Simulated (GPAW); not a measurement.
# Rh chain with one Ge atom in line: one junction, two ways to compute it

The conductance of a Rh chain with one Ge atom in line at zero bias, for electrons of each energy, on one geometry (PBE, GPAW), by SZP basis; SZ basis. SZ, SZP and DZP are atomic-orbital bases of growing size. The atoms stand where they were built, without relaxation. Both spins are treated alike.

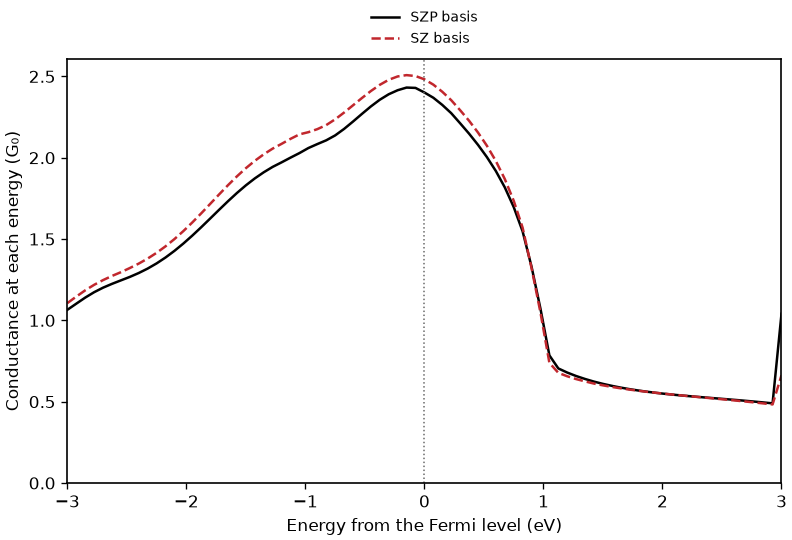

```
      run  conductance at the Fermi level (G₀ = 2e²/h)
SZP basis                                         2.40
 SZ basis                                         2.48
```

At the Fermi level the conductances lie within 4 % of each other. Over the whole window the curves differ from the first one by 0.08 (root mean square). The largest difference from the first one anywhere in the window is 0.38 G₀.

Wall times in the study that this comes from, which may hold more runs than are used here (GPAW, transmission, PBE, LCAO, GeRh14, 15 atoms, k-mesh 1×1×3, transverse mesh 1×1), all on 1 thread of Arm Neoverse V1, shared host:

| basis | wall time |
| --- | --- |
| szp(dzp) | 2.2 min |
| sz(dzp) | 91 s |
